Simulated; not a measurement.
# Ga$_{4}$N$_{3}$: geometry relaxation (part 1 of 2)

System: Ga$_{4}$N$_{3}$ (F-43m, 7 atoms in the cell).
Method: DFT PBE, scalar-relativistic, plane waves, PAW, spin-polarised.

The structure was made by a generator, so it may or may not be a known phase. Figures and captions count atoms from 1; the log counts them from 0 in places.

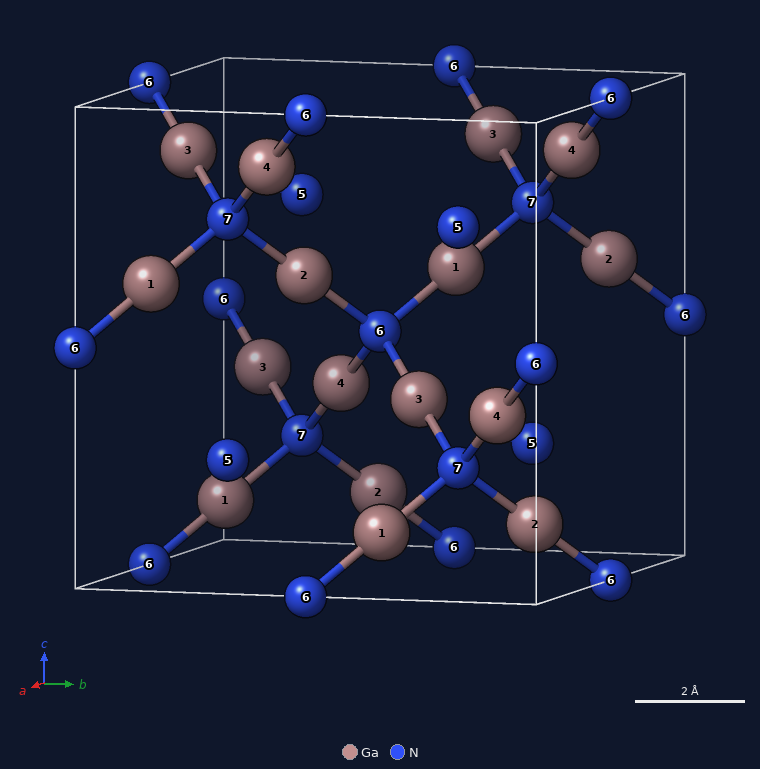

**Figure 1.** The structure as given in the input (ball-and-stick view of the cell 4 times as large as that of the calculation, set on its symmetry axes, seen slightly off an axis; atoms are numbered from 1 in the order of the input). An atom can appear more than once, as a periodic image.

Results in brief

- outcome: converged
- space group (tolerance 0.01 Å): F-43m (216)
- electrons treated: 67
- free energy: −16273.0844 eV
- Fermi energy: 3.405 eV
- gap on the k-point mesh: none (metallic)
- net moment of the cell: 0.57 μB
- integrated absolute moment: 3.07 μB
- pressure: 0.01 GPa
- final volume: 191.51 Å³
- largest force (length of the vector) at the end: 0.001 eV/Å
- final cell: a = 6.470 Å, b = 6.470 Å, c = 6.470 Å, α = 60.00°, β = 60.00°, γ = 60.00°
- hardware: 1 thread of Intel Xeon @ 2.70GHz, 189 GiB of memory available, shared host
- wall time: 5.1 min
- peak memory: 0.68 GiB

Input file
```yaml
crystal:
  lattice:
    - [0.0, 4.4809907171, 4.4809907171]
    - [4.4809907171, 0.0, 4.4809907171]
    - [4.4809907171, 4.4809907171, 0.0]
  atoms:
    - { symbol: Ga, position: [0.6244584659, 0.1266246023, 0.6244584659] }
    - { symbol: Ga, position: [0.6244584659, 0.6244584659, 0.6244584659] }
    - { symbol: Ga, position: [0.1266246023, 0.6244584659, 0.6244584659] }
    - { symbol: Ga, position: [0.6244584659, 0.6244584659, 0.1266246023] }
    - { symbol: "N", position: [0.25, 0.25, 0.25], spin: 1.74 }
    - { symbol: "N", position: [0.5, 0.5, 0.5] }
    - { symbol: "N", position: [0.75, 0.75, 0.75] }
basis:
  ecutwfc: 420
kpoints:
  mp_grid: { grid: [8, 8, 8] }
hamiltonian:
  xc: pbe
scf:
  occupations: { method: gaussian, width: 0.1 }
output:
  forces: true
  stress: true
  eigenvalues: true
  populations: true
  write_density: true
  write_potential: true
  elf: true
  volumetric_format: npy
magnetization:
  spin_polarized: true
relax:
  adjacent_minimum: "off"
  f_tol: 0.01
  max_steps: 80
  cell: { stress_tol: 0.05 }
```

Run as:
```bash
dft run input.yaml --threads 1 --pin off --max-ram 2560MiB --backend cpu --events-out ev --progress --plain --runs-dir out
```

What the program printed
```
Engine: dft, x86_64-unknown-linux-gnu
Pseudopotentials: kind: paw
Pseudopotential: Ga, paw, valence charge 13, recommended cutoff 420 eV (normal), Ga.paw
Pseudopotential: N, paw, valence charge 5, recommended cutoff 420 eV (normal), N.paw
Functional definition: PBE
  parameter kappa = 0.804
  parameter beta = 0.06672455060314922
  exchange = pbe_x(kappa = kappa, mu = beta*pi^2/3)
  correlation = pbe_c(beta = beta)
Crystal: 7 atoms, lattice volume = 179.950 Å³
Basis set: ecut = 420 eV, 3527 PW (Γ), exchange–correlation on 90×90×90 points (8 copies of the dense FFT grid, shifted against one another)
Bands: 42, of which v1, the nominal top of the filled ones, is band 34 counted from 1 (33 counted from 0)
Symmetry: 24 space group operations
Space group: F-43m (ITA 216), of the structure as read, at distance tolerance 5.6e-5 Å
Magnetic group: BNS 216.74 (UNI 1576), of the structure as read, at distance tolerance 5.6e-5 Å
k-points: 29 of 512 (time reversal used)
Non-local potential: Ga, projectors of the file, l = 0: 2, l = 1: 2, l = 2: 3, l = 3: 1
Non-local potential: N, projectors of the file, l = 0: 2, l = 1: 2, l = 2: 1
PAW form: soft (Blöchl's): semilocal exchange-correlation on the pseudo side does not see the compensation charge
PAW one-centre angular grid: Ga, 590 points (default); XC on 64 Gauss nodes
PAW one-centre angular grid: N, 110 points (default); XC on 64 Gauss nodes
Starting moments: Σ|m| = 1.74 μB on 1 of 7 sites
Initial wavefunctions: pseudopotential atomic-orbital guess
Functional: x = pbe(κ = 0.804, μ = 0.2195149727645171), c = pbe(β = 0.06672455060314922)
SCF iter   1: F=—  HF=-16274.514779 eV  |F-HF|=—  |Δ(HF+E_count)|=         —  Δρ=2.96e-2 (↑2.89e-2 ↓2.96e-2)  dr2=7.81e0  dr2_m=1.56e-2  M=0.932 μB ∫|m|=2.480 μB  β_m=1.00  ethr=3.10e-3  ⟨swp⟩=6.4  Hψ=8597  notcnv=0
preconditioner: auto → none  [metal: Δε(μ)=0.043 eV  Ē_g=14.366 eV  σ=0.100 eV  W_gap=0.24  n_scr=26 (ndim 8)  ℏωp=22.7 eV  f_vac=0.178  D(μ)=2.65/eV (n_scr^D=14)  sad-step TF]
SCF iter   2: F=—  HF=-16273.400625 eV  |F-HF|=—  |Δ(HF+E_count)|=    1.11e0  Δρ=1.39e-2 (↑1.39e-2 ↓1.38e-2)  dr2=1.69e0  dr2_m=4.53e-3  M=0.612 μB ∫|m|=2.471 μB  β_m=0.30  ethr=3.10e-3  ⟨swp⟩=2.2  Hψ=3797  notcnv=0  defer=53
SCF iter   3: F=—  HF=-16273.443892 eV  |F-HF|=—  |Δ(HF+E_count)|=   4.33e-2  Δρ=1.93e-2 (↑1.79e-2 ↓1.93e-2)  dr2=4.69e0  dr2_m=6.92e-3  M=0.735 μB ∫|m|=2.889 μB  β_m=1.00  ethr=2.52e-3  ⟨swp⟩=2.2  Hψ=3912  notcnv=0  defer=90
SCF iter   4: F=—  HF=-16273.040056 eV  |F-HF|=—  |Δ(HF+E_count)|=   4.04e-1  Δρ=5.87e-3 (↑5.48e-3 ↓5.87e-3)  dr2=1.63e-1  dr2_m=4.58e-3  M=0.457 μB ∫|m|=2.788 μB  β_m=0.30  ethr=2.52e-3  ⟨swp⟩=2.2  Hψ=3606  notcnv=0  defer=96
SCF iter   5: F=—  HF=-16273.018276 eV  |F-HF|=—  |Δ(HF+E_count)|=   2.18e-2  Δρ=2.58e-3 (↑1.84e-3 ↓2.58e-3)  dr2=4.95e-2  dr2_m=3.00e-3  M=0.436 μB ∫|m|=2.754 μB  β_m=0.30  ethr=2.44e-4  ⟨swp⟩=2.5  Hψ=4136  notcnv=0  defer=99
SCF iter   6: F=—  HF=-16273.021453 eV  |F-HF|=—  |Δ(HF+E_count)|=   3.18e-3  Δρ=9.93e-4 (↑8.72e-4 ↓9.93e-4)  dr2=1.61e-3  dr2_m=1.13e-3  M=0.443 μB ∫|m|=2.793 μB  β_m=1.00  ethr=7.39e-5  ⟨swp⟩=1.8  Hψ=2430  notcnv=0  defer=99
SCF iter   7: F=—  HF=-16273.027204 eV  |F-HF|=—  |Δ(HF+E_count)|=   5.75e-3  Δρ=4.62e-4 (↑2.74e-4 ↓4.62e-4)  dr2=9.48e-4  dr2_m=5.24e-5  M=0.432 μB ∫|m|=2.796 μB  β_m=0.30  ethr=2.40e-6  ⟨swp⟩=2.2  Hψ=3257  notcnv=0  defer=99
SCF iter   8: F=—  HF=-16273.027576 eV  |F-HF|=—  |Δ(HF+E_count)|=   3.72e-4  Δρ=5.89e-4 (↑2.10e-4 ↓5.89e-4)  dr2=2.55e-3  dr2_m=9.10e-5  M=0.436 μB ∫|m|=2.806 μB  β_m=1.00  ethr=1.41e-6  ⟨swp⟩=2.0  Hψ=2977  notcnv=0  defer=99
SCF iter   9: F=—  HF=-16273.027406 eV  |F-HF|=—  |Δ(HF+E_count)|=   1.70e-4  Δρ=1.11e-4 (↑1.11e-4 ↓9.47e-5)  dr2=4.35e-5  dr2_m=6.21e-6  M=0.431 μB ∫|m|=2.799 μB  β_m=0.30  ethr=1.41e-6  ⟨swp⟩=2.0  Hψ=2759  notcnv=0  defer=99
SCF iter  10: F=—  HF=-16273.027582 eV  |F-HF|=—  |Δ(HF+E_count)|=   1.76e-4  Δρ=1.75e-4 (↑1.15e-4 ↓1.75e-4)  dr2=3.24e-4  dr2_m=2.63e-6  M=0.432 μB ∫|m|=2.804 μB  β_m=0.30  ethr=6.49e-8  ⟨swp⟩=2.0  Hψ=3128  notcnv=0  defer=101
SCF iter  11: F=—  HF=-16273.027604 eV  |F-HF|=—  |Δ(HF+E_count)|=   2.25e-5  Δρ=3.62e-5 (↑3.62e-5 ↓3.46e-5)  dr2=5.93e-7  dr2_m=1.96e-6  M=0.431 μB ∫|m|=2.799 μB  β_m=0.30  ethr=6.49e-8  ⟨swp⟩=2.0  Hψ=3037  notcnv=0  defer=101
SCF iter  12: F=—  HF=-16273.027638 eV  |F-HF|=—  |Δ(HF+E_count)|=   3.39e-5  Δρ=3.88e-5 (↑2.68e-5 ↓3.88e-5)  dr2=3.20e-6  dr2_m=1.54e-6  M=0.431 μB ∫|m|=2.798 μB  β_m=0.30  ethr=8.85e-10  ⟨swp⟩=2.7  Hψ=4476  notcnv=0  defer=101
SCF iter  13: F=—  HF=-16273.027652 eV  |F-HF|=—  |Δ(HF+E_count)|=   1.41e-5  Δρ=2.39e-5 (↑2.39e-5 ↓2.19e-5)  dr2=2.10e-6  dr2_m=6.61e-7  M=0.431 μB ∫|m|=2.799 μB  β_m=0.30  ethr=8.85e-10  ⟨swp⟩=2.6  Hψ=3892  notcnv=0  defer=101
Mixer restart at iter 13: flushing history
spin-set hold released at iteration 13 (site moments contracting): the magnetisation degrees of freedom join the quasi-Newton model from the next iteration; the mixer history was flushed
SCF iter  14: F=—  HF=-16273.027660 eV  |F-HF|=—  |Δ(HF+E_count)|=   8.10e-6  Δρ=5.15e-5 (↑2.75e-5 ↓5.15e-5)  dr2=1.78e-5  dr2_m=9.84e-7  M=0.431 μB ∫|m|=2.797 μB  β_m=0.36  ethr=8.85e-10  ⟨swp⟩=2.1  Hψ=3064  notcnv=0  defer=101
SCF iter  15: F=—  HF=-16273.027673 eV  |F-HF|=—  |Δ(HF+E_count)|=   1.28e-5  Δρ=1.09e-4 (↑6.89e-5 ↓1.09e-4)  dr2=1.26e-4  dr2_m=7.06e-7  M=0.432 μB ∫|m|=2.801 μB  β_m=0.22  ethr=8.85e-10  ⟨swp⟩=3.0  Hψ=4141  notcnv=0  defer=101  recentre
SCF iter  16: F=—  HF=-16273.027667 eV  |F-HF|=—  |Δ(HF+E_count)|=   6.60e-6  Δρ=8.87e-6 (↑7.02e-6 ↓8.87e-6)  dr2=4.73e-8  dr2_m=1.03e-7  M=0.431 μB ∫|m|=2.797 μB  β_m=0.41  ethr=8.85e-10  ⟨swp⟩=3.0  Hψ=3795  notcnv=0  defer=101
SCF iter  17: F=—  HF=-16273.027667 eV  |F-HF|=—  |Δ(HF+E_count)|=   3.08e-7  Δρ=7.04e-6 (↑3.71e-6 ↓7.04e-6)  dr2=7.43e-8  dr2_m=4.51e-8  M=0.431 μB ∫|m|=2.797 μB  β_m=0.59  ethr=7.06e-11  ⟨swp⟩=12.4  Hψ=14930  notcnv=0
SCF iter  18: F=—  HF=-16273.027667 eV  |F-HF|=—  |Δ(HF+E_count)|=   1.20e-7  Δρ=6.11e-6 (↑5.45e-6 ↓6.11e-6)  dr2=2.98e-7  dr2_m=1.58e-8  M=0.431 μB ∫|m|=2.796 μB  β_m=0.43  ethr=7.06e-11  ⟨swp⟩=8.1  Hψ=14006  notcnv=0  recentre
SCF iter  19: F=—  HF=-16273.027667 eV  |F-HF|=—  |Δ(HF+E_count)|=   2.87e-8  Δρ=2.52e-6 (↑1.63e-6 ↓2.52e-6)  dr2=7.82e-9  dr2_m=6.42e-9  M=0.431 μB ∫|m|=2.796 μB  β_m=0.52  ethr=7.06e-11  ⟨swp⟩=5.5  Hψ=13729  notcnv=0
SCF iter  20: F=-16273.027667 eV  HF=-16273.027667 eV  |F-HF|=3.06e-9  |Δ(HF+E_count)|=   5.42e-9  Δρ=1.95e-6 (↑1.26e-6 ↓1.95e-6)  dr2=6.71e-9  dr2_m=3.47e-9  M=0.431 μB ∫|m|=2.796 μB  ethr=1.17e-11  ⟨swp⟩=6.8  Hψ=12413  notcnv=0
SCF 1 converged in 20 iterations: F = -16273.027667 eV  dr2 = 6.71e-9
  greatest PAW one-centre occupation: 0.995 electrons in one spin orbital (limit 2), on the Ga atom at site 1 (counted from 0), in its partial waves of l = 2
relax step   1: F+E_penalty+E_count = -16273.02766696 eV  Δ(F+E_penalty+E_count) = +0.000e0 eV  max|allowed force component| = 3.131e-2 eV/Å  Δτ_max = 0.0000 Å  P = +1.675 GPa  Ω = 179.950 Å³  (20 SCF iters, dr2 threshold 1.00e-7 eV, accepted)
Crystal: 7 atoms, lattice volume = 183.264 Å³
Basis set: ecut = 420 eV, 3647 PW (Γ), exchange–correlation on 90×90×90 points (8 copies of the dense FFT grid, shifted against one another)
Initial density: handed on by an earlier stage of this run
Starting moments: Σ|m| = 1.74 μB on 1 of 7 sites; this step starts from the density that it was given
Initial wavefunctions: those handed on with the density
iter 1 solved again at ethr=1.65e-5 eV; its pass at ethr=3.10e-3 eV (dr2=1.10e-2 eV) is discarded
SCF iter   1: F=—  HF=-16273.054198 eV  |F-HF|=—  |Δ(HF+E_count)|=         —  Δρ=1.30e-3 (↑1.21e-3 ↓1.30e-3)  dr2=1.09e-2  dr2_m=5.25e-4  M=0.451 μB ∫|m|=2.843 μB  β_m=0.30  ethr=1.65e-5  ⟨swp⟩=1.1  Hψ=10529  notcnv=0
preconditioner: auto → none  [metal: Δε(μ)=0.007 eV  Ē_g=13.837 eV  σ=0.100 eV  W_gap=0.04  n_scr=26 (ndim 8)  ℏωp=22.5 eV  f_vac=0.172  D(μ)=5.32/eV (n_scr^D=26)]
SCF iter   2: F=—  HF=-16273.052549 eV  |F-HF|=—  |Δ(HF+E_count)|=   1.65e-3  Δρ=9.41e-4 (↑5.28e-4 ↓9.41e-4)  dr2=3.21e-3  dr2_m=6.38e-4  M=0.468 μB ∫|m|=2.854 μB  β_m=0.28  ethr=1.63e-5  ⟨swp⟩=2.2  Hψ=4280  notcnv=0
SCF iter   3: F=—  HF=-16273.052748 eV  |F-HF|=—  |Δ(HF+E_count)|=   1.99e-4  Δρ=8.81e-4 (↑8.81e-4 ↓3.88e-4)  dr2=5.08e-3  dr2_m=1.30e-4  M=0.457 μB ∫|m|=2.829 μB  β_m=0.22  ethr=4.80e-6  ⟨swp⟩=2.0  Hψ=3017  notcnv=0
SCF iter   4: F=—  HF=-16273.052408 eV  |F-HF|=—  |Δ(HF+E_count)|=   3.40e-4  Δρ=4.65e-4 (↑4.65e-4 ↓3.70e-4)  dr2=1.47e-4  dr2_m=2.57e-4  M=0.462 μB ∫|m|=2.850 μB  β_m=0.29  ethr=4.80e-6  ⟨swp⟩=1.9  Hψ=2594  notcnv=0
SCF iter   5: F=—  HF=-16273.052644 eV  |F-HF|=—  |Δ(HF+E_count)|=   2.35e-4  Δρ=2.82e-4 (↑2.82e-4 ↓2.81e-4)  dr2=9.52e-5  dr2_m=1.18e-4  M=0.464 μB ∫|m|=2.863 μB  β_m=0.29  ethr=2.19e-7  ⟨swp⟩=2.0  Hψ=3096  notcnv=0
SCF iter   6: F=—  HF=-16273.052729 eV  |F-HF|=—  |Δ(HF+E_count)|=   8.57e-5  Δρ=1.69e-4 (↑1.18e-4 ↓1.69e-4)  dr2=1.82e-5  dr2_m=3.35e-5  M=0.465 μB ∫|m|=2.874 μB  β_m=0.35  ethr=1.42e-7  ⟨swp⟩=2.0  Hψ=3284  notcnv=0
SCF iter   7: F=—  HF=-16273.052771 eV  |F-HF|=—  |Δ(HF+E_count)|=   4.13e-5  Δρ=6.68e-5 (↑4.99e-5 ↓6.68e-5)  dr2=5.09e-6  dr2_m=4.62e-6  M=0.465 μB ∫|m|=2.887 μB  β_m=0.52  ethr=2.72e-8  ⟨swp⟩=2.0  Hψ=3124  notcnv=0
iter 8 did not close the SCF: its close was put off for a magnetic moment that had not settled (scf_convergence_deferred on its scf_iter line)
SCF iter   8: F=-16273.052785 eV  HF=-16273.052784 eV  |F-HF|=1.20e-6  |Δ(HF+E_count)|=   1.35e-5  Δρ=1.69e-5 (↑1.69e-5 ↓1.35e-5)  dr2=4.46e-7  dr2_m=2.06e-7  M=0.464 μB ∫|m|=2.895 μB  β_m=0.67  ethr=1.04e-9  ⟨swp⟩=7.7  Hψ=17018  notcnv=0
SCF iter   9: F=-16273.052786 eV  HF=-16273.052786 eV  |F-HF|=4.37e-8  |Δ(HF+E_count)|=   1.68e-6  Δρ=3.84e-6 (↑2.80e-6 ↓3.84e-6)  dr2=2.08e-8  dr2_m=1.56e-8  M=0.464 μB ∫|m|=2.896 μB  ethr=6.65e-10  ⟨swp⟩=5.8  Hψ=15135  notcnv=0
SCF 2 converged in 9 iterations: F = -16273.052786 eV  dr2 = 2.08e-8
[... from here on the iterations of each SCF are left out, up to the last one ...]
relax step   2: F+E_penalty+E_count = -16273.05278581 eV  Δ(F+E_penalty+E_count) = -2.512e-2 eV  max|allowed force component| = 2.035e-2 eV/Å  Δτ_max = 0.0006 Å  P = +1.094 GPa  Ω = 183.264 Å³  energy of the carried Pulay correction = -3.525e-3 eV  (9 SCF iters, dr2 threshold 7.00e-7 eV, accepted)
Crystal: 7 atoms, lattice volume = 189.834 Å³
Basis set: ecut = 420 eV, 3719 PW (Γ), exchange–correlation on 90×90×90 points (8 copies of the dense FFT grid, shifted against one another)
preconditioner: auto → none  [metal: Δε(μ)=0.004 eV  Ē_g=13.715 eV  σ=0.100 eV  W_gap=0.02  n_scr=50 (ndim 8)  ℏωp=22.1 eV  f_vac=0.180  D(μ)=5.99/eV (n_scr^D=58)]
SCF 3 converged in 10 iterations: F = -16273.070346 eV  dr2 = 5.78e-8
relax step   3: F+E_penalty+E_count = -16273.07034623 eV  Δ(F+E_penalty+E_count) = -1.756e-2 eV  max|allowed force component| = 1.393e-3 eV/Å  Δτ_max = 0.0012 Å  P = +0.124 GPa  Ω = 189.834 Å³  energy of the carried Pulay correction = -1.033e-2 eV  (10 SCF iters, dr2 threshold 7.00e-7 eV, accepted)
Crystal: 7 atoms, lattice volume = 190.807 Å³
preconditioner: auto → none  [metal: Δε(μ)=0.017 eV  Ē_g=13.711 eV  σ=0.100 eV  W_gap=0.09  n_scr=50 (ndim 8)  ℏωp=22.0 eV  f_vac=0.185  D(μ)=5.99/eV (n_scr^D=58)]
SCF 4 converged in 9 iterations: F = -16273.069717 eV  dr2 = 8.18e-9
relax step   4: F+E_penalty+E_count = -16273.06971684 eV  Δ(F+E_penalty+E_count) = +6.294e-4 eV  max|allowed force component| = 7.935e-4 eV/Å  Δτ_max = 0.0000 Å  P = -0.006 GPa  Ω = 190.807 Å³  energy of the carried Pulay correction = -1.131e-2 eV  (9 SCF iters, dr2 threshold 3.83e-8 eV, accepted)
Initial wavefunctions: pseudopotential atomic-orbital guess (no wavefunctions were taken with the density)
preconditioner: auto → none  [metal: Δε(μ)=0.018 eV  Ē_g=13.710 eV  σ=0.100 eV  W_gap=0.10  n_scr=50 (ndim 8)  ℏωp=22.0 eV  f_vac=0.185  D(μ)=5.91/eV (n_scr^D=50)]
the search or the solves at the SCF's close seem to have found levels that the self-consistency loop had missed (the run counts 1). By its estimate they hold under 1e-12 electrons; where the run keeps them, the occupations were computed again with them
SCF 5 converged in 14 iterations: F = -16273.084321 eV  dr2 = 1.29e-11
relax step   5: F+E_penalty+E_count = -16273.08432088 eV  Δ(F+E_penalty+E_count) = -1.460e-2 eV  max|allowed force component| = 8.409e-4 eV/Å  Δτ_max = 0.0000 Å  P = +0.092 GPa  Ω = 190.807 Å³  stress off target by 9.21e-2 GPa  SCF on the basis re-selected at this cell (its energy is not comparable with the rows above)  (14 SCF iters)
basis re-selected at this cell: Δ(F+E_penalty+E_count) = -1.460e-2 eV, ΔP = +0.098 GPa vs the last step (what re-selecting the basis moved, of the pressure what is left beyond the Pulay correction that the steps carried, after the strain that the cell walked since its last selection, with what the two solves' SCF thresholds leave and, on support functions, any second-order correction that the steps lacked; it is no measure of the basis error at this ecutwfc). This SCF's stress stands 9.21e-2 GPa from its target on what of the cell is left free (relax.cell.stress_tol is 5.00e-2 GPa) and its largest allowed force component is 8.41e-4 eV/Å (relax.f_tol is 1.00e-2 eV/Å): not within both, so this SCF does not close the relaxation
Crystal: 7 atoms, lattice volume = 191.508 Å³
preconditioner: auto → none  [metal: Δε(μ)=0.016 eV  Ē_g=13.699 eV  σ=0.100 eV  W_gap=0.09  n_scr=50 (ndim 8)  ℏωp=22.0 eV  f_vac=0.187  D(μ)=5.97/eV (n_scr^D=50)]
SCF 6 converged in 9 iterations: F = -16273.083827 eV  dr2 = 2.25e-9
relax step   6: F+E_penalty+E_count = -16273.08382653 eV  Δ(F+E_penalty+E_count) = +4.944e-4 eV  max|allowed force component| = 4.191e-4 eV/Å  Δτ_max = 0.0000 Å  P = +0.005 GPa  Ω = 191.508 Å³  energy of the carried Pulay correction = -7.064e-4 eV  (9 SCF iters, dr2 threshold 2.12e-8 eV, accepted)
iter 1 solved again at ethr=1.31e-7 eV; its pass at ethr=3.10e-3 eV (dr2=8.77e-5 eV) is discarded
SCF iter   1: F=—  HF=-16273.084389 eV  |F-HF|=—  |Δ(HF+E_count)|=         —  Δρ=5.86e-6 (↑5.86e-6 ↓4.27e-6)  dr2=3.98e-8  dr2_m=4.66e-9  M=0.569 μB ∫|m|=3.080 μB  β_m=0.30  ethr=1.31e-7  ⟨swp⟩=3.0  Hψ=15785  notcnv=0
eigensolver tolerance schedule: the retry pair's looser diagonalisation over-reported the residual by 2201.58 of it (diagonalisation noise at 0.10 of the residual, at the tolerance the schedule requests for it); recorded, not acted on — ethr = c·dr2/N_el stays at c = 1.0e-1
preconditioner: auto → none  [metal: Δε(μ)=0.016 eV  Ē_g=13.699 eV  σ=0.100 eV  W_gap=0.09  n_scr=50 (ndim 8)  ℏωp=22.0 eV  f_vac=0.187  D(μ)=5.96/eV (n_scr^D=50)]
SCF iter   2: F=—  HF=-16273.084434 eV  |F-HF|=—  |Δ(HF+E_count)|=   4.55e-5  Δρ=3.84e-6 (↑3.84e-6 ↓3.57e-6)  dr2=4.30e-8  dr2_m=3.80e-9  M=0.569 μB ∫|m|=3.080 μB  β_m=0.38  ethr=5.94e-11  ⟨swp⟩=3.0  Hψ=4550  notcnv=0
SCF iter   3: F=—  HF=-16273.084434 eV  |F-HF|=—  |Δ(HF+E_count)|=   4.55e-8  Δρ=4.76e-6 (↑3.75e-6 ↓4.76e-6)  dr2=2.16e-7  dr2_m=2.35e-9  M=0.569 μB ∫|m|=3.080 μB  β_m=0.30  ethr=5.94e-11  ⟨swp⟩=2.0  Hψ=3104  notcnv=0  recentre
SCF iter   4: F=—  HF=-16273.084434 eV  |F-HF|=—  |Δ(HF+E_count)|=   3.13e-9  Δρ=2.78e-6 (↑1.72e-6 ↓2.78e-6)  dr2=5.62e-8  dr2_m=1.68e-9  M=0.569 μB ∫|m|=3.080 μB  β_m=0.24  ethr=5.94e-11  ⟨swp⟩=2.0  Hψ=3116  notcnv=0
SCF iter   5: F=—  HF=-16273.084434 eV  |F-HF|=—  |Δ(HF+E_count)|=   2.15e-9  Δρ=3.69e-7 (↑3.69e-7 ↓3.25e-7)  dr2=3.00e-10  dr2_m=5.72e-11  M=0.569 μB ∫|m|=3.080 μB  β_m=0.35  ethr=5.94e-11  ⟨swp⟩=1.5  Hψ=2471  notcnv=0
SCF iter   6: F=—  HF=-16273.084434 eV  |F-HF|=—  |Δ(HF+E_count)|=  2.96e-10  Δρ=2.63e-7 (↑1.72e-7 ↓2.63e-7)  dr2=1.06e-10  dr2_m=5.21e-11  M=0.569 μB ∫|m|=3.080 μB  β_m=0.48  ethr=1.00e-12  ⟨swp⟩=2.8  Hψ=4375  notcnv=0
SCF iter   7: F=—  HF=-16273.084434 eV  |F-HF|=—  |Δ(HF+E_count)|=  1.49e-10  Δρ=2.39e-7 (↑1.20e-7 ↓2.39e-7)  dr2=2.22e-10  dr2_m=3.49e-11  M=0.569 μB ∫|m|=3.080 μB  β_m=0.41  ethr=1.00e-12  ⟨swp⟩=5.6  Hψ=10196  notcnv=0
SCF iter   8: F=-16273.084434 eV  HF=-16273.084434 eV  |F-HF|=2.00e-11  |Δ(HF+E_count)|=  1.09e-11  Δρ=1.47e-7 (↑1.02e-7 ↓1.47e-7)  dr2=4.34e-11  dr2_m=2.45e-11  M=0.569 μB ∫|m|=3.080 μB  ethr=1.00e-12  ⟨swp⟩=4.2  Hψ=9843  notcnv=0
SCF 7 converged in 8 iterations: F = -16273.084434 eV  dr2 = 4.34e-11
relax step   7: F+E_penalty+E_count = -16273.08443409 eV  Δ(F+E_penalty+E_count) = -6.076e-4 eV  max|allowed force component| = 4.268e-4 eV/Å  Δτ_max = 0.0000 Å  P = +0.007 GPa  Ω = 191.508 Å³  stress off target by 7.22e-3 GPa  SCF on the basis re-selected at this cell (its energy is not comparable with the rows above)  (8 SCF iters)
```
